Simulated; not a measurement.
# Simulated STM of Rh(110)-(1x2)-H, top site, part 3 of 3

Aim: Tersoff-Hamann images and vacuum spectra of Rh(110)-(1x2)-H, top site.

Plane-wave DFT, PBEsol, built-in PAW (the session's first sound run).

So far, work function, upper face (eV): step 2 (relaxing the slab) 5.30; step 3 (images and spectra) 5.31.

## Step 4: Another functional: hamiltonian.xc = "lda"

This step: plane-wave DFT, LDA, built-in PAW; Tersoff-Hamann images, but for the change named below.

The geometry is kept and the functional is LDA; other changes against the main runs: but for the change named below files.

File input.yaml:

```yaml
crystal:
  lattice:
    - [7.6, 0.0, 0.0]
    - [0.0, 2.6870057685, 0.0]
    - [0.0, 0.0, 24.1382722887]
  atoms:
    - { symbol: Rh, position: [0.0, 0.0, 0.3521378787] }
    - { symbol: Rh, position: [0.5, 0.0, 0.3521378787] }
    - { symbol: Rh, position: [0.25, 0.5, 0.4077964971] }
    - { symbol: Rh, position: [0.75, 0.5, 0.4077964971] }
    - { symbol: Rh, position: [0.0, 0.0, 0.4588757428] }
    - { symbol: Rh, position: [0.5, 0.0, 0.4606689469] }
    - { symbol: Rh, position: [0.2436572436, 0.5, 0.5202398217] }
    - { symbol: Rh, position: [0.7563427564, 0.5, 0.5202398217] }
    - { symbol: Rh, position: [0.0, 0.0, 0.5718765194] }
    - { symbol: Rh, position: [0.5, 0.0, 0.5662152326] }
    - { symbol: H, position: [0.0, 0.0, 0.636997578] }
kpoints:
  mp_grid: { grid: [8, 22, 1] }
hamiltonian:
  xc: lda
scf:
  occupations: { method: fermi_dirac, width: 0.05 }
  convergence: { dr2_threshold: 1.0e-09 }
  n_extra_bands: 23
efield:
  axis: 3
  dipole_correction: true
  ramp_position: 0.97
  ramp_width: 0.06
output:
  band_densities: [{ e_range: [-0.5, 0] }, { e_range: [0, 0.5] }]
  write_potential: true
  write_density: true
  volumetric_format: npy
basis:
  ecutwfc: "600 eV"
```

Command:

```bash
$ dft run input.yaml --threads 4 --pin off --max-ram 6144MiB --backend cpu --events-out ev --progress --plain --runs-dir out
```

Numbers of over 12 decimals in the logs are rounded to 6 here.

The log of the run:

```text
[...]
Crystal: 11 atoms, lattice volume = 492.934 Å³
Basis set: ecut = 600 eV, 16473 PW (Γ)
Bands: 109, of which v1, the nominal top of the filled ones, is band 86 counted from 1 (85 counted from 0)
Symmetry: 4 space group operations
[...]
k-points: 60 of 176
[...]
SCF iter   1: F=—  HF=-62794.164826 eV  |F-HF|=—  |Δ(HF+E_count)|=         —  Δρ=1.33e-2  dr2=3.27e0  ethr=1.77e-3  p=-0.041 e·Å  D=-1.52e-2 V/Å  ΔV_dip=0.37 eV  dr2_dipole=7.36e-1  V_vac-E_F(+/−)=5.12/4.75 eV  ⟨swp⟩=8.6  Hψ=30763  notcnv=0  defer=265
[...]
SCF iter  14: F=-62794.060055 eV  HF=-62794.060055 eV  |F-HF|=2.05e-9  |Δ(HF+E_count)|=   1.32e-8  Δρ=1.97e-7  dr2=3.16e-10  ethr=1.00e-12  p=-0.059 e·Å  D=-2.16e-2 V/Å  ΔV_dip=0.52 eV  dr2_dipole=1.31e-11  V_vac-E_F(+/−)=5.51/4.99 eV  ⟨swp⟩=17.2  Hψ=23844  notcnv=0
SCF 1 converged in 14 iterations: F = -62794.060055 eV  dr2 = 3.16e-10
[...]
SCF converged after 14 iterations
Free energy (F): -62794.060055 eV
[...]
Internal energy: -62793.887902 eV  (E = F + TS)
E sigma→0 (E₀):  -62793.973978 eV
Entropy (-TS):   -0.172152 eV (-15.650 meV/atom)
Fermi energy:    2.377855 eV
Dipole field:    D = -0.021617 V/Å  (p = -0.058886 e·Å, saw-weighted, corrected)
Work function:   Φ+ = 5.5112 eV   Φ− = 4.9894 eV
[...]
--- Band table (eV; the first three rows and the last of 60) ---
  k-point 0: bands = [... 82 lower, 1.9263, 2.1222, 2.2367, 2.3677, 2.4333, 2.6496, 2.7118, 2.7540, ... 19 higher]
  k-point 1: bands = [... 82 lower, 1.9277, 2.0651, 2.2811, 2.3119, 2.3605, 2.5433, 2.6074, 2.6416, ... 19 higher]
  k-point 2: bands = [... 82 lower, 1.9013, 1.9327, 2.0337, 2.1591, 2.2340, 2.3804, 2.5081, 2.6035, ... 19 higher]
  k-point 59: bands = [... 82 lower, 2.3911, 2.5773, 2.8458, 3.0982, 3.1247, 3.1651, 3.1786, 3.2253, ... 19 higher]
--- Band densities, each state counted as filled ---
  window                                       electrons  max residual (eV)  cut levels
  e_range: [-0.5, 0]                            9.193182             4.4e-6           0
  e_range: [0, 0.5]                             8.102273             2.7e-4           0
```

The job ended after 3.7 min (4 threads of Arm Neoverse V2, shared host; peak memory 5.7 GiB).

Numbers from this step:

```yaml
energy_at_zero_smearing: -62793.9740 eV
work_function_upper_face: 5.511 eV
work_function_lower_face: 4.989 eV
dipole_along_the_normal: -0.05889 e·Å
decay_constant_at_minus_0p5_v: 1.362 Å⁻¹
decay_constant_at_plus_0p5_v: 1.231 Å⁻¹
step_between_the_vacuum_levels: 0.5218 eV
```

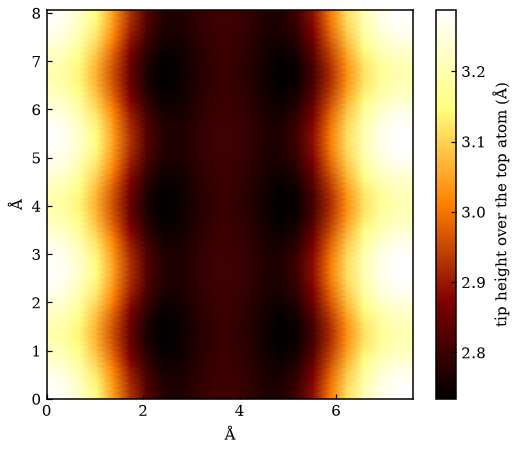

Tip height over the top atom over a1 and a2. Constant current at the density 1.839e-06 e/Å^3, sample bias -0.5 V. The cell is repeated, with its origin at the lower left corner.

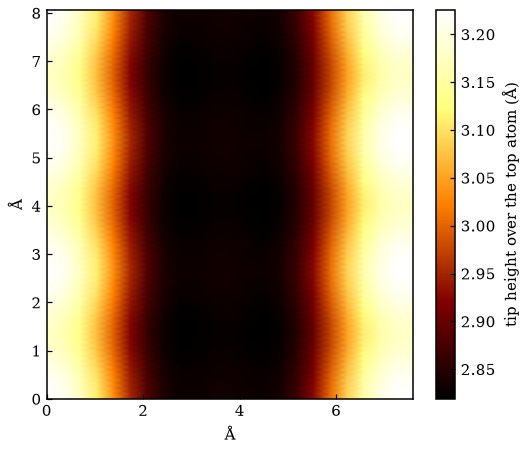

Tip height over the top atom over a1 and a2. Constant current at the density 3.740e-06 e/Å^3, sample bias +0.5 V. The cell is repeated, with its origin at the lower left corner.

The work function comes to 5.51 eV, +0.20 eV from the first level.

## Step 5: Another functional: hamiltonian.xc = "pbe"

This step: plane-wave DFT, PBE, built-in PAW; Tersoff-Hamann images, but for the change named below.

The geometry is kept and the functional is PBE; other changes against the main runs: but for the change named below files.

input.yaml: that of step 4 with these lines changed.

```diff
@@ -20,3 +20,3 @@
 hamiltonian:
-  xc: lda
+  xc: pbe
 scf:
```

The log of the run:

```text
[...]
Crystal: 11 atoms, lattice volume = 492.934 Å³
Basis set: ecut = 600 eV, 16473 PW (Γ)
Bands: 109, of which v1, the nominal top of the filled ones, is band 86 counted from 1 (85 counted from 0)
Symmetry: 4 space group operations
[...]
k-points: 60 of 176
[...]
SCF iter   1: F=—  HF=-64038.538093 eV  |F-HF|=—  |Δ(HF+E_count)|=         —  Δρ=1.12e-2  dr2=3.01e0  ethr=1.77e-3  p=-0.041 e·Å  D=-1.52e-2 V/Å  ΔV_dip=0.37 eV  dr2_dipole=8.00e-1  V_vac-E_F(+/−)=4.90/4.53 eV  ⟨swp⟩=8.4  Hψ=29491  notcnv=0  defer=232
[...]
SCF iter  14: F=-64038.494370 eV  HF=-64038.494370 eV  |F-HF|=9.39e-10  |Δ(HF+E_count)|=   7.24e-9  Δρ=1.65e-7  dr2=3.50e-10  ethr=1.00e-12  p=-0.074 e·Å  D=-2.70e-2 V/Å  ΔV_dip=0.65 eV  dr2_dipole=2.33e-11  V_vac-E_F(+/−)=5.26/4.61 eV  ⟨swp⟩=18.0  Hψ=24265  notcnv=0
the search or the solves at the SCF's close seem to have found levels that the self-consistency loop had missed (the run counts 1). By its estimate they hold under 1e-12 electrons; where the run keeps them, the occupations were computed again with them
SCF 1 converged in 14 iterations: F = -64038.494370 eV  dr2 = 3.50e-10
[...]
SCF converged after 14 iterations
Free energy (F): -64038.494370 eV
[...]
Internal energy: -64038.323003 eV  (E = F + TS)
E sigma→0 (E₀):  -64038.408686 eV
Entropy (-TS):   -0.171367 eV (-15.579 meV/atom)
Fermi energy:    2.694631 eV
Dipole field:    D = -0.026978 V/Å  (p = -0.073490 e·Å, saw-weighted, corrected)
Work function:   Φ+ = 5.2584 eV   Φ− = 4.6072 eV
[...]
--- Band table (eV; the first three rows and the last of 60) ---
  k-point 0: bands = [... 82 lower, 2.2343, 2.4491, 2.5745, 2.6696, 2.7540, 2.9571, 3.0539, 3.0549, ... 19 higher]
  k-point 1: bands = [... 82 lower, 2.2367, 2.3910, 2.5895, 2.6394, 2.6950, 2.8610, 2.9292, 2.9538, ... 19 higher]
  k-point 2: bands = [... 82 lower, 2.2273, 2.2424, 2.3657, 2.4713, 2.5561, 2.6952, 2.8190, 2.9446, ... 19 higher]
  k-point 59: bands = [... 82 lower, 2.7045, 2.8909, 3.1548, 3.4153, 3.4355, 3.4739, 3.4936, 3.5533, ... 19 higher]
--- Band densities, each state counted as filled ---
  window                                       electrons  max residual (eV)  cut levels
  e_range: [-0.5, 0]                            9.261364             5.1e-6           0
  e_range: [0, 0.5]                             8.000000             6.8e-5           0
```

Run time: 3.8 min. Hardware: 4 threads; peak memory 5.7 GiB.

This step gave:

* energy at zero smearing: -64038.4087 eV
* work function, upper face: 5.258 eV
* work function, lower face: 4.607 eV
* dipole along the normal: -0.07349 e·Å
* decay constant at -0.5 V: 1.330 Å⁻¹
* decay constant at +0.5 V: 1.197 Å⁻¹
* step between the vacuum levels: 0.6512 eV

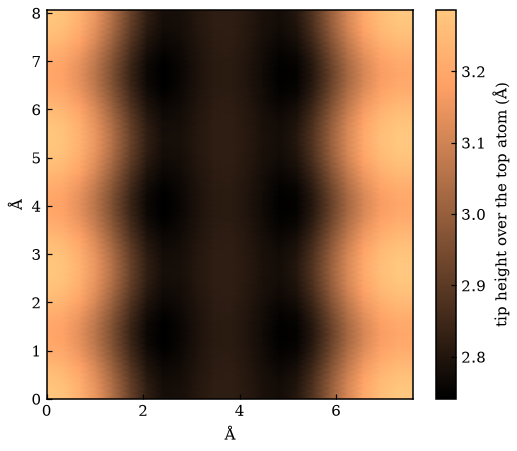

Tip height over the top atom over a1 and a2. Constant current at the density 2.077e-06 e/Å^3, sample bias -0.5 V. The cell is repeated, with its origin at the lower left corner.

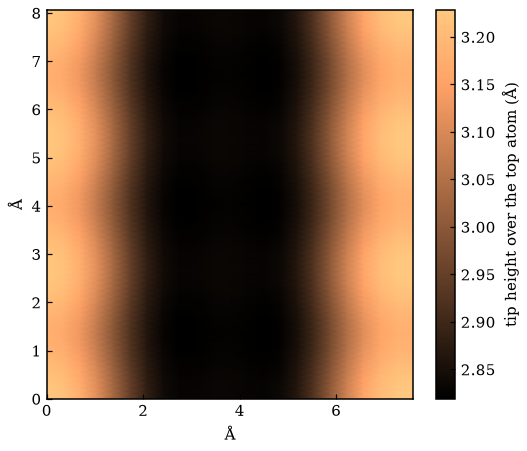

Tip height over the top atom over a1 and a2. Constant current at the density 4.186e-06 e/Å^3, sample bias +0.5 V. The cell is repeated, with its origin at the lower left corner.

The work function comes to 5.26 eV, -0.05 eV from the first level.

## Step 6: Varying the input

This step: plane-wave DFT, PBEsol, built-in PAW; Tersoff-Hamann images.

A run with a changed input: it repeats the earlier run that gave the images with kpoints.mp_grid.grid from [8, 22, 1] to [2, 6, 1]; its output block differs too.

input.yaml: that of step 5 with these lines changed.

```diff
@@ -18,5 +18,5 @@
 kpoints:
-  mp_grid: { grid: [8, 22, 1] }
+  mp_grid: { grid: [2, 6, 1] }
 hamiltonian:
-  xc: pbe
+  xc: pbesol
 scf:
```

The log of the run:

```text
[...]
Crystal: 11 atoms, lattice volume = 492.934 Å³
Basis set: ecut = 600 eV, 16473 PW (Γ)
Bands: 109, of which v1, the nominal top of the filled ones, is band 86 counted from 1 (85 counted from 0)
Symmetry: 4 space group operations
[...]
k-points: 8 of 12
[...]
SCF iter   1: F=—  HF=-63395.777059 eV  |F-HF|=—  |Δ(HF+E_count)|=         —  Δρ=1.44e-2  dr2=4.23e0  ethr=1.77e-3  p=-0.041 e·Å  D=-1.52e-2 V/Å  ΔV_dip=0.37 eV  dr2_dipole=1.01e0  V_vac-E_F(+/−)=4.96/4.60 eV  ⟨swp⟩=9.1  Hψ=3903  notcnv=0  defer=27
[...]
SCF iter  15: F=-63395.671419 eV  HF=-63395.671419 eV  |F-HF|=2.24e-9  |Δ(HF+E_count)|=   3.60e-9  Δρ=1.61e-7  dr2=1.56e-10  ethr=1.00e-12  p=-0.063 e·Å  D=-2.31e-2 V/Å  ΔV_dip=0.56 eV  dr2_dipole=3.61e-14  V_vac-E_F(+/−)=5.35/4.79 eV  ⟨swp⟩=18.6  Hψ=3014  notcnv=0
SCF 1 converged in 15 iterations: F = -63395.671419 eV  dr2 = 1.56e-10
[...]
SCF converged after 15 iterations
Free energy (F): -63395.671419 eV
[...]
Internal energy: -63395.470211 eV  (E = F + TS)
E sigma→0 (E₀):  -63395.570815 eV
Entropy (-TS):   -0.201209 eV (-18.292 meV/atom)
Fermi energy:    2.545184 eV
Dipole field:    D = -0.023083 V/Å  (p = -0.062880 e·Å, saw-weighted, corrected)
Work function:   Φ+ = 5.3487 eV   Φ− = 4.7915 eV
[...]
--- Band table (eV; the first three rows and the last of 8) ---
  k-point 0: bands = [... 82 lower, 2.1114, 2.3190, 2.4301, 2.5492, 2.6145, 2.8410, 2.9240, 2.9359, ... 19 higher]
  k-point 1: bands = [... 82 lower, 1.9909, 2.0761, 2.0929, 2.1987, 2.3353, 2.3814, 2.5094, 2.7851, ... 19 higher]
  k-point 2: bands = [... 82 lower, 2.2576, 2.3252, 2.4875, 2.5401, 2.6759, 2.8548, 2.9085, 2.9754, ... 19 higher]
  k-point 7: bands = [... 82 lower, 2.5657, 2.7647, 3.0341, 3.2897, 3.3219, 3.3628, 3.3732, 3.4391, ... 19 higher]
--- Band densities, each state counted as filled ---
  window                                       electrons  max residual (eV)  cut levels
  e_range: [-0.5, 0]                            9.666667             2.9e-6           0
  e_range: [0, 0.5]                             8.833333             6.2e-5           0
```

The job ended after 26 s (4 threads; peak memory 2.1 GiB).

| quantity | this run | earlier run | difference |
| --- | --- | --- | --- |
| work function, upper face (eV) | 5.349 | 5.308 | 0.040 |
| work function, lower face (eV) | 4.791 | 4.714 | 0.077 |
| dipole along the normal (e·Å) | -0.06288 | -0.06703 | 0.0042 |
| decay constant at -0.5 V (Å⁻¹) | 1.359 | 1.341 | 0.019 |
| corrugation at -0.5 V, setpoint from 3 Å (Å) | 0.3747 | 0.5526 | -0.18 |
| decay constant at +0.5 V (Å⁻¹) | 1.196 | 1.206 | -0.0099 |
| corrugation at +0.5 V, setpoint from 3 Å (Å) | 0.5157 | 0.4325 | 0.083 |

What moves beyond 0.01 in its unit (for the dipole 0.5 % and 5e-5 e·Å, for corrugations under 0.1 Å a tenth of their size): corrugation at -0.5 V, setpoint from 3 Å (-0.178 Å), dipole along the normal (+0.00415 e·Å), corrugation at +0.5 V, setpoint from 3 Å (+0.0831 Å), work function, lower face (+0.0772 eV) and work function, upper face (+0.0405 eV), among others.

The change shows in the results, which are not taken further.

## Step 7: Varying the input

An input spoilt on purpose, to show how the run answers: it repeats the earlier run that gave the images with efield.amplitude to 0 and efield.dipole_correction from true to false, and scf.max_iter set to 50; its output block differs too.

input.yaml: that of step 6 with these lines changed.

```diff
@@ -18,3 +18,3 @@
 kpoints:
-  mp_grid: { grid: [2, 6, 1] }
+  mp_grid: { grid: [8, 22, 1] }
 hamiltonian:
@@ -25,7 +25,9 @@
   n_extra_bands: 23
+  max_iter: 50
 efield:
   axis: 3
-  dipole_correction: true
+  dipole_correction: false
   ramp_position: 0.97
   ramp_width: 0.06
+  amplitude: 0
 output:
```

The log of the run:

```text
Error: invalid value for `efield.amplitude`: is zero with dipole_correction: false — the section would apply nothing; set a non-zero amplitude, enable dipole_correction, or remove the block
```

Run time: 0.03 s. Hardware: 4 threads; peak memory 0.029 GiB.

The program refused the input before any cycle.

The program's message: “Error: invalid value for `efield.amplitude`: is zero with dipole_correction: false — the section would apply nothing; set a non-zero amplitude, enable dipole_correction, or remove the block”

The fault put into the input: a field block that applies nothing.

## Step 8: Outcome

* work function: 5.31 eV
* filled states, sample bias -0.1 V, setpoint the mean density at 3 Å: corrugation 0.51 Å, highest over H
* filled states, sample bias -0.1 V, setpoint the mean density at 4.5 Å: corrugation 0.32 Å, highest over H
* filled states, sample bias -0.5 V, setpoint the mean density at 3 Å: corrugation 0.55 Å, highest over H
* filled states, sample bias -0.5 V, setpoint the mean density at 4.5 Å: corrugation 0.39 Å, highest over H
* filled states, sample bias -1 V, setpoint the mean density at 3 Å: corrugation 0.49 Å, highest over H
* filled states, sample bias -1 V, setpoint the mean density at 4.5 Å: corrugation 0.33 Å, highest over H
* empty states, sample bias +0.1 V, setpoint the mean density at 3 Å: corrugation 0.73 Å, highest over H
* empty states, sample bias +0.1 V, setpoint the mean density at 4.5 Å: corrugation 0.57 Å, highest over H
* empty states, sample bias +0.5 V, setpoint the mean density at 3 Å: corrugation 0.43 Å, highest over H
* empty states, sample bias +0.5 V, setpoint the mean density at 4.5 Å: corrugation 0.30 Å, highest over H
* empty states, sample bias +1 V, setpoint the mean density at 3 Å: corrugation 0.29 Å, highest over H
* empty states, sample bias +1 V, setpoint the mean density at 4.5 Å: corrugation 0.13 Å, highest over H

The bright spots lie over H in the filled states and over H in the empty states, with corrugations from 0.13 to 0.73 Å. Between 3 and 5 Å the density falls as exp(−2κz) with κ from 1.20 to 1.39 Å⁻¹, so the current drops by a factor of 11 to 16 per ångström. Windows of 0.1 eV or less hold few states of the mesh, so their images are sensitive to sampling. The Tersoff-Hamann model takes an s-wave tip and leaves out forces between tip and sample. The in-plane cell was held at the value typed in, not relaxed. Spin-orbit coupling is left out, which matters for the bands of elements this heavy.

[Logs are printed without paths, hosts, clocks, repeated set-up lines and the standing remarks that a program may print on its own settings, such as how far it seeks lower states.]

[Hosts, paths, dates, database ids (printed as entryN), source tags and the programs' standing remarks are cut or masked in the printed files.]
